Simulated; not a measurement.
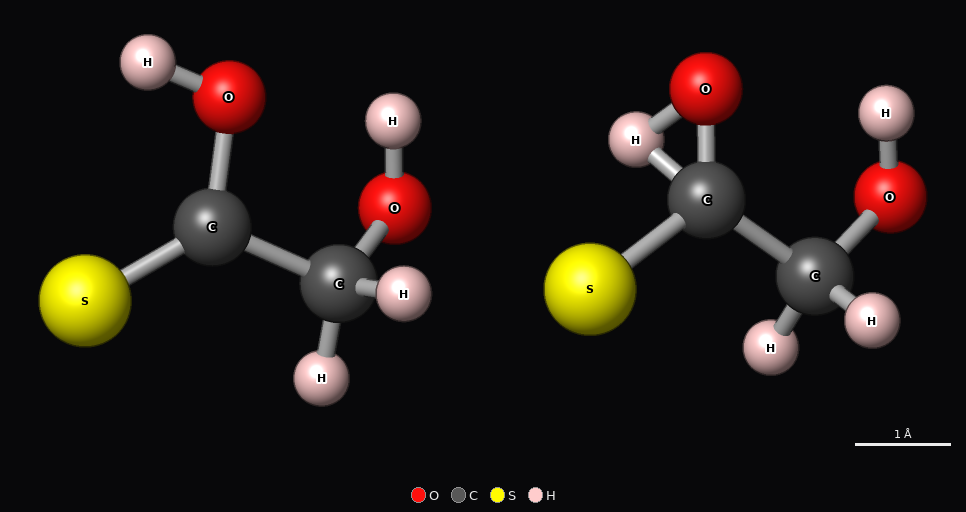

Two geometries of C2H4O2S, drawn at one scale. One is the start of a relaxation, the other its converged end. A ball-and-stick model, seen at a tilt.

Theory: RHF/STO-3G. (no spin polarisation; force threshold 0.02 eV/Å; at most 50 steps)

### Which one is relaxed?

The left one is the relaxed one. The run was meant to prepare an end point of a later path (hydrogen shift) calculation, from a guessed geometry; whether the relaxed structure still is that end point isn't judged here. Over 15 accepted moves (16 points after the start) the energy falls by 171.1 kcal/mol. Largest force component: 20 eV/Å at the start, 0.012 eV/Å at the end. The line search rejected the trial step at point 15 of the run, counted from 0. The atom that moves furthest after the best rigid fit is an H atom (1.15 Å). Largest moves by element: H 1.15 Å, S 0.62 Å, C 0.34 Å, O 0.24 Å. Among the contacts that change: C–H 1.090 → 1.916 Å, H–S 2.090 → 2.597 Å, C–O 1.168 → 1.384 Å, C–S 1.736 → 1.588 Å. Bonds break, among them: C–H (1.09 → 1.92 Å). Bond angles that change, for instance: C–O–H 58.4° → 106.5°, O–C–C 123.0° → 107.3°, S–C–C 115.4° → 127.8°. Among other motions, groups turn about C–O by about 65°, C–C by about 30°.

Limits of the set-up: Hartree-Fock leaves out electron correlation; STO-3G is a minimal basis, so the numbers are rough.

Cost: the run behind this (9 atoms in its input) took 15 s of wall time on one thread of Arm Neoverse V1, with a peak memory of 0.1 GiB. The command was `dft run input.yaml --threads 1 --pin off --max-ram 2048MiB --backend cpu --events-out ev --progress --plain --runs-dir out`. The host was shared with other jobs. The program was a development build.
